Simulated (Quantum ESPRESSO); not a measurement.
# Complex bands of GaP (zinc blende type) under compression and tension, part 3 of 4

Aim: the equilibrium lattice constant of GaP (zinc blende type), and how gap and tunnelling decay along [001] change around it.

Quantum ESPRESSO 7.5; plane-wave DFT, PBE, GBRV ultrasoft pseudopotentials.

So far: The structure; Self-consistent run, a = 5.179 Å; Complex band structure, a = 5.179 Å; Ground state, a = 5.262 Å; Complex bands with pwcond.x, a = 5.262 Å.

### Step 6. SCF with pw.x, a = 5.345 Å

a2.scf.in reads:

```
&control
  prefix = 'a2.scf'
  outdir = './out'
  pseudo_dir = './pseudo'
  calculation = 'scf'
  tprnfor = .true.
/
&system
  ibrav = 0
  nat = 4
  ntyp = 2
  ecutwfc = 40
  ecutrho = 200
  occupations = 'fixed'
  nbnd = 28
/
&electrons
  conv_thr = 1e-09
  mixing_beta = 0.6
  electron_maxstep = 120
/
ATOMIC_SPECIES
  Ga  69.7230  ga_pbe_v1.4.uspp.F.UPF
  P   30.9738  p_pbe_v1.5.uspp.F.UPF
CELL_PARAMETERS angstrom
  3.77948574544210 0.00000000000000 0.00000000000000
  0.00000000000000 3.77948574544210 0.00000000000000
  0.00000000000000 0.00000000000000 5.34500000000000
ATOMIC_POSITIONS crystal
  Ga  0.000000000000 0.000000000000 0.000000000000
  P   0.500000000000 0.000000000000 0.250000000000
  Ga  0.500000000000 0.500000000000 0.500000000000
  P   0.000000000000 0.500000000000 0.750000000000
K_POINTS automatic
  6 6 6 0 0 0
```

Command:

```sh
$ OMP_NUM_THREADS=1 mpirun -n 4 pw.x -nk 4 -in a2.scf.in > a2.scf.out
```

Log:

```text
[banner, memory and clock lines left out]
Program PWSCF v.7.5 starts
[...]
Message from routine setup:
[...]
number of electrons       =        48.00
     number of Kohn-Sham states=           28
     kinetic-energy cutoff     =      40.0000  Ry
     charge density cutoff     =     200.0000  Ry
[...]
number of k points=    40
[...]
Dense  grid:    24617 G-vectors     FFT dimensions: (  36,  36,  45)
[...]
Starting wfcs are   32 randomized atomic wfcs
[...]
estimated scf accuracy    <      14.26161036 Ry
[...]
estimated scf accuracy    <       8.84515036 Ry
[...]
estimated scf accuracy    <       0.70560070 Ry
[...]
estimated scf accuracy    <       0.13112844 Ry
[...]
estimated scf accuracy    <       0.00029248 Ry
[...]
estimated scf accuracy    <       0.00021147 Ry
[...]
estimated scf accuracy    <       0.00010734 Ry
[...]
estimated scf accuracy    <       0.00001321 Ry
[...]
estimated scf accuracy    <       0.00000144 Ry
[...]
estimated scf accuracy    <       0.00000012 Ry
[...]
estimated scf accuracy    <       0.00000001 Ry
[...]
highest occupied, lowest unoccupied level (ev):     8.5286   10.0164
!    total energy              =    -861.82915007 Ry
     estimated scf accuracy    <          5.7E-11 Ry
[...]
one-electron contribution =    -780.46690546 Ry
     hartree contribution      =     408.37776249 Ry
     xc contribution           =    -109.14336268 Ry
     ewald contribution        =    -380.59664441 Ry
     convergence has been achieved in  12 iterations
[...]
Total force =     0.000003     Total SCF correction =     0.000003
[...]
```

The job ended after 11 s (4 MPI ranks of Intel Xeon Platinum 8375C at 2.90GHz (Ice Lake), shared host; peak memory 0.37 GiB).

This step gave:

| Item | Value |
| --- | --- |
| free energy | -11725.7829 eV |
| valence top, on the run's zero | 8.529 eV |
| conduction bottom, on the run's zero | 10.02 eV |
| gap by band count | 1.488 eV |

The run needed 12 iterations to bring the estimated error under 1e-09 Ry.

### Step 7. Complex bands with pwcond.x, a = 5.345 Å

a2.cbs.in reads:

```
&inputcond
  outdir = './out'
  prefixl = 'a2.scf'
  band_file = 'a2.cbs'
  ikind = 0
  ewind = 4.0
  epsproj = 1e-05
  nz1 = 7
  energy0 = 3.5
  denergy = -0.1
/
3
  0.00000000 0.00000000 1.00000000
  0.50000000 0.00000000 1.00000000
  0.50000000 0.50000000 1.00000000
46
```

Command:

```sh
$ OMP_NUM_THREADS=1 mpirun -n 4 pwcond.x -in a2.cbs.in > a2.cbs.out
```

Log:

```text
[banner, memory and clock lines left out]
Program PWCOND v.7.5 starts
[citation notice left out]

[...]
./out/a2.scf.save/

     IMPORTANT: XC functional enforced from input :
     Exchange-correlation= PBE
                           (   1   4   3   4   0   0   0)
     Any further DFT definition will be discarded
     Please, verify this is what you really want

     Check: negative core charge=   -0.000001
     Reading collected, re-writing distributed wavefunctions

===== INPUT FILE containing the left lead =====

     GEOMETRY:

[...]
0.4223853   0.0000000   3.4000000
 Left moving states:
   k1(2pi/a)   k2(2pi/a)   E-Ef (eV)
  -0.4223853   0.0000000   3.4000000
[... further energies and points left out ...]
---  E-Ef =   -0.9000000  k =    0.5000000   0.5000000
---  ie =         45  ik =          3
 Nchannels of the left tip =            0
 Right moving states:
   k1(2pi/a)   k2(2pi/a)   E-Ef (eV)
 Left moving states:
   k1(2pi/a)   k2(2pi/a)   E-Ef (eV)

---  E-Ef =   -1.0000000  k =    0.5000000   0.5000000
---  ie =         46  ik =          3
 Nchannels of the left tip =            0
 Right moving states:
   k1(2pi/a)   k2(2pi/a)   E-Ef (eV)
 Left moving states:
   k1(2pi/a)   k2(2pi/a)   E-Ef (eV)

[...]
```

It took 2.6 min on 4 MPI ranks; peak memory 0.34 GiB; 10 min of CPU time.

Numbers from this step:

* peak of the smallest κ at the zone centre: 0.141 Å⁻¹
* energy of the peak at the zone centre: 1.1 eV

### Step 8. SCF with pw.x, a = 5.427 Å

a3.scf.in, as its differences from the input of step 6:

```diff
@@ -1,3 +1,3 @@
 &control
-  prefix = 'a2.scf'
+  prefix = 'a3.scf'
   outdir = './out'
@@ -25,5 +25,5 @@
 CELL_PARAMETERS angstrom
-  3.77948574544210 0.00000000000000 0.00000000000000
-  0.00000000000000 3.77948574544210 0.00000000000000
-  0.00000000000000 0.00000000000000 5.34500000000000
+  3.83746850149939 0.00000000000000 0.00000000000000
+  0.00000000000000 3.83746850149939 0.00000000000000
+  0.00000000000000 0.00000000000000 5.42700000000000
 ATOMIC_POSITIONS crystal
```

Command:

```sh
$ OMP_NUM_THREADS=1 mpirun -n 4 pw.x -nk 4 -in a3.scf.in > a3.scf.out
```

Log:

```text
[banner, memory and clock lines left out]
Program PWSCF v.7.5 starts
[...]
Message from routine setup:
[...]
number of electrons       =        48.00
     number of Kohn-Sham states=           28
     kinetic-energy cutoff     =      40.0000  Ry
     charge density cutoff     =     200.0000  Ry
[...]
number of k points=    40
[...]
Dense  grid:    25787 G-vectors     FFT dimensions: (  36,  36,  48)
[...]
Starting wfcs are   32 randomized atomic wfcs
[...]
estimated scf accuracy    <      14.12346672 Ry
[...]
estimated scf accuracy    <       8.81592061 Ry
[...]
estimated scf accuracy    <       0.68332566 Ry
[...]
estimated scf accuracy    <       0.13223773 Ry
[...]
estimated scf accuracy    <       0.00025042 Ry
[...]
estimated scf accuracy    <       0.00015270 Ry
[...]
estimated scf accuracy    <       0.00008293 Ry
[...]
estimated scf accuracy    <       0.00000057 Ry
[...]
estimated scf accuracy    <       0.00000129 Ry
[...]
estimated scf accuracy    <       0.00000015 Ry
[...]
estimated scf accuracy    <          8.1E-09 Ry
[...]
highest occupied, lowest unoccupied level (ev):     7.8988    9.4720
!    total energy              =    -861.83892466 Ry
     estimated scf accuracy    <          9.5E-11 Ry
[...]
one-electron contribution =    -790.20087481 Ry
     hartree contribution      =     412.25084070 Ry
     xc contribution           =    -109.04292326 Ry
     ewald contribution        =    -374.84596728 Ry
     convergence has been achieved in  12 iterations
[...]
Total force =     0.000000     Total SCF correction =     0.000003
[...]
```

The job ended after 15 s (4 MPI ranks; peak memory 0.37 GiB).

Numbers from this step:

```
free energy                          : -11725.9159 eV
valence top, on the run's zero       : 7.899 eV
conduction bottom, on the run's zero : 9.472 eV
gap by band count                    : 1.573 eV
```

### Step 9. Complex bands with pwcond.x, a = 5.427 Å

a3.cbs.in, as its differences from the input of step 7:

```diff
@@ -2,4 +2,4 @@
   outdir = './out'
-  prefixl = 'a2.scf'
-  band_file = 'a2.cbs'
+  prefixl = 'a3.scf'
+  band_file = 'a3.cbs'
   ikind = 0
```

Command:

```sh
$ OMP_NUM_THREADS=1 mpirun -n 4 pwcond.x -in a3.cbs.in > a3.cbs.out
```

Log:

```text
[banner, memory and clock lines left out]
Program PWCOND v.7.5 starts
[citation notice left out]

[...]
./out/a3.scf.save/

     IMPORTANT: XC functional enforced from input :
     Exchange-correlation= PBE
                           (   1   4   3   4   0   0   0)
     Any further DFT definition will be discarded
     Please, verify this is what you really want

     Check: negative core charge=   -0.000001
     Reading collected, re-writing distributed wavefunctions

===== INPUT FILE containing the left lead =====

     GEOMETRY:

[...]
0.4265951   0.0000000   3.4000000
 Left moving states:
   k1(2pi/a)   k2(2pi/a)   E-Ef (eV)
  -0.4265951   0.0000000   3.4000000
[... further energies and points left out ...]
---  E-Ef =   -0.9000000  k =    0.5000000   0.5000000
---  ie =         45  ik =          3
 Nchannels of the left tip =            0
 Right moving states:
   k1(2pi/a)   k2(2pi/a)   E-Ef (eV)
 Left moving states:
   k1(2pi/a)   k2(2pi/a)   E-Ef (eV)

---  E-Ef =   -1.0000000  k =    0.5000000   0.5000000
---  ie =         46  ik =          3
 Nchannels of the left tip =            0
 Right moving states:
   k1(2pi/a)   k2(2pi/a)   E-Ef (eV)
 Left moving states:
   k1(2pi/a)   k2(2pi/a)   E-Ef (eV)

[...]
```

Elapsed: 2.3 min, on 4 MPI ranks; peak memory 0.34 GiB.

This step gave:

* peak of the smallest κ at the zone centre: 0.121 Å⁻¹
* energy of the peak at the zone centre: 1 eV

### Step 10. Ground state, a = 5.51 Å

a4.scf.in, as its differences from the input of step 8:

```diff
@@ -1,3 +1,3 @@
 &control
-  prefix = 'a3.scf'
+  prefix = 'a4.scf'
   outdir = './out'
@@ -25,5 +25,5 @@
 CELL_PARAMETERS angstrom
-  3.83746850149939 0.00000000000000 0.00000000000000
-  0.00000000000000 3.83746850149939 0.00000000000000
-  0.00000000000000 0.00000000000000 5.42700000000000
+  3.89615836433788 0.00000000000000 0.00000000000000
+  0.00000000000000 3.89615836433788 0.00000000000000
+  0.00000000000000 0.00000000000000 5.51000000000000
 ATOMIC_POSITIONS crystal
```

Command:

```sh
$ OMP_NUM_THREADS=1 mpirun -n 4 pw.x -nk 4 -in a4.scf.in > a4.scf.out
```

Log:

```text
[banner, memory and clock lines left out]
Program PWSCF v.7.5 starts
[...]
Message from routine setup:
[...]
number of electrons       =        48.00
     number of Kohn-Sham states=           28
     kinetic-energy cutoff     =      40.0000  Ry
     charge density cutoff     =     200.0000  Ry
[...]
number of k points=    40
[...]
Dense  grid:    27083 G-vectors     FFT dimensions: (  36,  36,  48)
[...]
Starting wfcs are   32 randomized atomic wfcs
[...]
estimated scf accuracy    <      13.87115793 Ry
[...]
estimated scf accuracy    <       8.68304071 Ry
[...]
estimated scf accuracy    <       0.64611682 Ry
[...]
estimated scf accuracy    <       0.12786355 Ry
[...]
estimated scf accuracy    <       0.00019823 Ry
[...]
estimated scf accuracy    <       0.00015412 Ry
[...]
estimated scf accuracy    <       0.00007973 Ry
[...]
estimated scf accuracy    <       0.00001092 Ry
[...]
estimated scf accuracy    <       0.00000284 Ry
[...]
estimated scf accuracy    <       0.00000012 Ry
[...]
estimated scf accuracy    <          8.5E-09 Ry
[...]
highest occupied, lowest unoccupied level (ev):     7.3010    8.8570
!    total energy              =    -861.84185046 Ry
     estimated scf accuracy    <          7.3E-10 Ry
[...]
one-electron contribution =    -799.77496647 Ry
     hartree contribution      =     416.07922764 Ry
     xc contribution           =    -108.94664440 Ry
     ewald contribution        =    -369.19946722 Ry
     convergence has been achieved in  12 iterations
[...]
Total force =     0.000000     Total SCF correction =     0.000002
[...]
```

Wall time 13 s (4 MPI ranks); peak memory 0.38 GiB; 53 s of CPU time.

Numbers from this step:

- free energy: -11725.9557 eV
- valence top, on the run's zero: 7.301 eV
- conduction bottom, on the run's zero: 8.857 eV
- gap by band count: 1.556 eV

### Step 11. Complex band structure, a = 5.51 Å

a4.cbs.in, as its differences from the input of step 9:

```diff
@@ -2,4 +2,4 @@
   outdir = './out'
-  prefixl = 'a3.scf'
-  band_file = 'a3.cbs'
+  prefixl = 'a4.scf'
+  band_file = 'a4.cbs'
   ikind = 0
```

Command:

```sh
$ OMP_NUM_THREADS=1 mpirun -n 4 pwcond.x -in a4.cbs.in > a4.cbs.out
```

Log:

```text
[banner, memory and clock lines left out]
Program PWCOND v.7.5 starts
[citation notice left out]

[...]
./out/a4.scf.save/

     IMPORTANT: XC functional enforced from input :
     Exchange-correlation= PBE
                           (   1   4   3   4   0   0   0)
     Any further DFT definition will be discarded
     Please, verify this is what you really want

     Check: negative core charge=   -0.000001
     Reading collected, re-writing distributed wavefunctions

===== INPUT FILE containing the left lead =====

     GEOMETRY:

[...]
0.4364321  -0.0000000   3.4000000
 Left moving states:
   k1(2pi/a)   k2(2pi/a)   E-Ef (eV)
  -0.4364321   0.0000000   3.4000000
[... further energies and points left out ...]
---  E-Ef =   -0.9000000  k =    0.5000000   0.5000000
---  ie =         45  ik =          3
 Nchannels of the left tip =            0
 Right moving states:
   k1(2pi/a)   k2(2pi/a)   E-Ef (eV)
 Left moving states:
   k1(2pi/a)   k2(2pi/a)   E-Ef (eV)

---  E-Ef =   -1.0000000  k =    0.5000000   0.5000000
---  ie =         46  ik =          3
 Nchannels of the left tip =            0
 Right moving states:
   k1(2pi/a)   k2(2pi/a)   E-Ef (eV)
 Left moving states:
   k1(2pi/a)   k2(2pi/a)   E-Ef (eV)

[...]
```

The job ended after 2.4 min (4 MPI ranks; peak memory 0.35 GiB).

This step gave:

```
peak of the smallest κ at the zone centre : 0.1 Å⁻¹
energy of the peak at the zone centre     : 0.8 eV
```

K across = (0, 0) in the cell's reciprocal vectors; values within 0.0025 1/Å of each other count once, columns are sorted by size at each energy, a dash where no further value was kept. The Im kz of the slowest decaying states by energy, zero at the highest filled level of the SCF mesh:

```csv
energy (eV),decay 1 (Å⁻¹),decay 2 (Å⁻¹),decay 3 (Å⁻¹)
-1.0000,0.801,1.58,1.90
-0.8000,0.77,1.56,1.88
-0.5000,0.722,1.54,1.84
-0.3000,0.687,1.53,1.82
0.0000,0.007,0.633,1.51
0.2000,0.067,0.139,0.594
0.5000,0.093,0.207,0.53
0.7000,0.099,0.234,0.482
1.0000,0.096,0.262,0.4
1.2000,0.084,0.275,0.334
1.5000,0.037,0.194,0.286
1.7000,0.289,1.38,1.61
2.0000,0.287,1.36,1.58
2.2000,0.283,1.34,1.56
2.5000,0.271,1.32,1.53
2.7000,0.259,1.30,1.51
3.0000,0.053,0.234,1.28
3.2000,0.063,0.212,1.26
3.5000,0.166,1.23,1.42
```

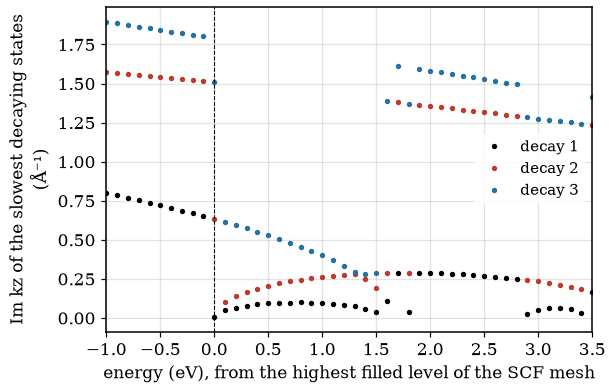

Im kz of the slowest decaying states against energy.

### Step 12. Ground state, a = 5.593 Å

a5.scf.in, as its differences from the input of step 10:

```diff
@@ -1,3 +1,3 @@
 &control
-  prefix = 'a4.scf'
+  prefix = 'a5.scf'
   outdir = './out'
@@ -25,5 +25,5 @@
 CELL_PARAMETERS angstrom
-  3.89615836433788 0.00000000000000 0.00000000000000
-  0.00000000000000 3.89615836433788 0.00000000000000
-  0.00000000000000 0.00000000000000 5.51000000000000
+  3.95484822717636 0.00000000000000 0.00000000000000
+  0.00000000000000 3.95484822717636 0.00000000000000
+  0.00000000000000 0.00000000000000 5.59300000000000
 ATOMIC_POSITIONS crystal
```

Command:

```sh
$ OMP_NUM_THREADS=1 mpirun -n 4 pw.x -nk 4 -in a5.scf.in > a5.scf.out
```

Log:

```text
[banner, memory and clock lines left out]
Program PWSCF v.7.5 starts
[...]
Message from routine setup:
[...]
number of electrons       =        48.00
     number of Kohn-Sham states=           28
     kinetic-energy cutoff     =      40.0000  Ry
     charge density cutoff     =     200.0000  Ry
[...]
number of k points=    40
[...]
Dense  grid:    28195 G-vectors     FFT dimensions: (  36,  36,  48)
[...]
Starting wfcs are   32 randomized atomic wfcs
[...]
estimated scf accuracy    <      13.72357634 Ry
[...]
estimated scf accuracy    <       8.65884955 Ry
[...]
estimated scf accuracy    <       0.62299816 Ry
[...]
estimated scf accuracy    <       0.12475076 Ry
[...]
estimated scf accuracy    <       0.00017425 Ry
[...]
estimated scf accuracy    <       0.00016376 Ry
[...]
estimated scf accuracy    <       0.00007421 Ry
[...]
estimated scf accuracy    <       0.00002175 Ry
[...]
estimated scf accuracy    <       0.00000215 Ry
[...]
estimated scf accuracy    <       0.00000016 Ry
[...]
estimated scf accuracy    <          9.0E-09 Ry
[...]
highest occupied, lowest unoccupied level (ev):     6.7402    7.9357
!    total energy              =    -861.83881646 Ry
     estimated scf accuracy    <          4.8E-10 Ry
[...]
one-electron contribution =    -809.08148853 Ry
     hartree contribution      =     419.81858381 Ry
     xc contribution           =    -108.85535669 Ry
     ewald contribution        =    -363.72055505 Ry
     convergence has been achieved in  12 iterations
[...]
Total force =     0.000000     Total SCF correction =     0.000006
[...]
```

Run time: 12 s. Hardware: 4 MPI ranks; peak memory 0.39 GiB.

Numbers from this step:

```
free energy                          : -11725.9145 eV
valence top, on the run's zero       : 6.740 eV
conduction bottom, on the run's zero : 7.936 eV
gap by band count                    : 1.196 eV
```

### Step 13. Complex bands with pwcond.x, a = 5.593 Å

a5.cbs.in, as its differences from the input of step 11:

```diff
@@ -2,4 +2,4 @@
   outdir = './out'
-  prefixl = 'a4.scf'
-  band_file = 'a4.cbs'
+  prefixl = 'a5.scf'
+  band_file = 'a5.cbs'
   ikind = 0
```

Command:

```sh
$ OMP_NUM_THREADS=1 mpirun -n 4 pwcond.x -in a5.cbs.in > a5.cbs.out
```

Log:

```text
[banner, memory and clock lines left out]
Program PWCOND v.7.5 starts
[citation notice left out]

[...]
./out/a5.scf.save/

     IMPORTANT: XC functional enforced from input :
     Exchange-correlation= PBE
                           (   1   4   3   4   0   0   0)
     Any further DFT definition will be discarded
     Please, verify this is what you really want

     Check: negative core charge=   -0.000001
     Reading collected, re-writing distributed wavefunctions

===== INPUT FILE containing the left lead =====

     GEOMETRY:

[...]
0.2477910  -0.0000000   3.4000000
  -0.3147567   0.0000000   3.4000000
  -0.4552050   0.0000000   3.4000000
[... further energies and points left out ...]
---  E-Ef =   -0.9000000  k =    0.5000000   0.5000000
---  ie =         45  ik =          3
 Nchannels of the left tip =            0
 Right moving states:
   k1(2pi/a)   k2(2pi/a)   E-Ef (eV)
 Left moving states:
   k1(2pi/a)   k2(2pi/a)   E-Ef (eV)

---  E-Ef =   -1.0000000  k =    0.5000000   0.5000000
---  ie =         46  ik =          3
 Nchannels of the left tip =            0
 Right moving states:
   k1(2pi/a)   k2(2pi/a)   E-Ef (eV)
 Left moving states:
   k1(2pi/a)   k2(2pi/a)   E-Ef (eV)

[...]
```

It took 2.6 min on 4 MPI ranks; peak memory 0.36 GiB.

This step gave:

```
peak of the smallest κ at the zone centre : 0.078 Å⁻¹
energy of the peak at the zone centre     : 0.6 eV
```

### Step 14. SCF with pw.x, a = 5.675 Å

a6.scf.in, as its differences from the input of step 12:

```diff
@@ -1,3 +1,3 @@
 &control
-  prefix = 'a5.scf'
+  prefix = 'a6.scf'
   outdir = './out'
@@ -25,5 +25,5 @@
 CELL_PARAMETERS angstrom
-  3.95484822717636 0.00000000000000 0.00000000000000
-  0.00000000000000 3.95484822717636 0.00000000000000
-  0.00000000000000 0.00000000000000 5.59300000000000
+  4.01283098323366 0.00000000000000 0.00000000000000
+  0.00000000000000 4.01283098323366 0.00000000000000
+  0.00000000000000 0.00000000000000 5.67500000000000
 ATOMIC_POSITIONS crystal
```

Command:

```sh
$ OMP_NUM_THREADS=1 mpirun -n 4 pw.x -nk 4 -in a6.scf.in > a6.scf.out
```

Log:

```text
[banner, memory and clock lines left out]
Program PWSCF v.7.5 starts
[...]
Message from routine setup:
[...]
number of electrons       =        48.00
     number of Kohn-Sham states=           28
     kinetic-energy cutoff     =      40.0000  Ry
     charge density cutoff     =     200.0000  Ry
[...]
number of k points=    40
[...]
Dense  grid:    29397 G-vectors     FFT dimensions: (  36,  36,  50)
[...]
Starting wfcs are   32 randomized atomic wfcs
[...]
estimated scf accuracy    <      13.53036072 Ry
[...]
estimated scf accuracy    <       8.58806058 Ry
[...]
estimated scf accuracy    <       0.59542801 Ry
[...]
estimated scf accuracy    <       0.12031934 Ry
[...]
estimated scf accuracy    <       0.00016109 Ry
[...]
estimated scf accuracy    <       0.00021015 Ry
[...]
estimated scf accuracy    <       0.00006749 Ry
[...]
estimated scf accuracy    <       0.00002256 Ry
[...]
estimated scf accuracy    <       0.00000251 Ry
[...]
estimated scf accuracy    <       0.00000007 Ry
[...]
estimated scf accuracy    <       0.00000002 Ry
[...]
estimated scf accuracy    <          2.6E-09 Ry
[...]
highest occupied, lowest unoccupied level (ev):     6.2196    7.0738
!    total energy              =    -861.83082062 Ry
     estimated scf accuracy    <          3.9E-10 Ry
[...]
one-electron contribution =    -818.02574324 Ry
     hartree contribution      =     423.42978581 Ry
     xc contribution           =    -108.76982981 Ry
     ewald contribution        =    -358.46503338 Ry
     convergence has been achieved in  13 iterations
[...]
Total force =     0.000000     Total SCF correction =     0.000000
[...]
```

Elapsed: 15 s, on 4 MPI ranks; peak memory 0.4 GiB.

Read from the output:

| Property | Result |
| --- | --- |
| free energy | -11725.8057 eV |
| valence top, on the run's zero | 6.220 eV |
| conduction bottom, on the run's zero | 7.074 eV |
| gap by band count | 0.8541 eV |

(Continued in part 4 of 4.)

[Logs are printed without paths, hosts, clocks, repeated set-up lines and the standing remarks that a program may print on its own settings, such as how far it seeks lower states.]

[Hosts, paths, dates, database ids (printed as entryN), source tags and the programs' standing remarks are cut or masked in the printed files.]

[Maps of the electrostatic potential energy from the unnamed code leave out the sawtooth potential of an applied field or a dipole correction, so their vacuum need not be flat; planar profiles and work functions include it.]
